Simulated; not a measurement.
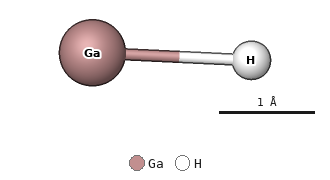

Fig. 1: The structure as given in the input (ball-and-stick view, seen at a tilt). Sticks mark near contacts.

Single-point calculation, with input and output: GaH

GaH, computed with SVWN5/def2-TZVPP, RKS.

The geometry was optimised with PBE0/def2-SVP.

Output:
```
Functional definition: SVWN5
  name "SVWN5"
  exchange = slater_x
  correlation = vwn5_c
427 factors; their error is unknown
mean field evaluation 1: about -52309.5306 eV, gradient 3.1e1 eV
mean field evaluation 2: about -52308.7489 eV, gradient 4.5e1 eV
mean field evaluation 4: about -52310.6656 eV, gradient 8.0e-1 eV
mean field evaluation 8: about -52310.6575 eV, gradient 4.3e-2 eV
mean field -52310.65748295 eV, -1922.3812050612 hartree, gradient 4.5e-6 eV, S^2 0.000000; 0 other end points of the search recorded, 0 dependent functions left out
reference -52310.65750877 eV, -1922.3812060103 hartree; 16, 16 occupied and 46, 46 virtual orbitals, 427 factors
Total energy: -52310.65750877 eV, -1922.3812060103 hartree
```

This output came from the following input.

Input:
```yaml
crystal:
  periodic: [false, false, false]
  atoms:
    - {symbol: Ga, position_ang: [0.824048, 0.746320, 0.440564]}
    - {symbol: H, position_ang: [0.499652, 2.134480, -0.453664]}
basis:
  gaussian:
    orbitals: def2-TZVPP
hamiltonian:
  xc: {name: SVWN5}
```

Launched with:
```bash
dft run job.yaml --threads 1 --pin off --max-ram 3480MiB --events-out events.jsonl --progress --plain --runs-dir runs
```

Results in brief:

| quantity | value |
| --- | --- |
| outcome | converged |
| total energy | −1922.381206 hartree |
| basis functions | 62 |
| SCF solution under orbital rotations | stable |
| hardware | 1 thread of Arm Neoverse V1, 24 GiB of memory available, shared host |
| peak memory | 0.086 GiB |

Run time: the run behind this (2 atoms in its input) took 0.34 s of wall time on one thread of Arm Neoverse V1. The machine was shared, and the program was a development build.
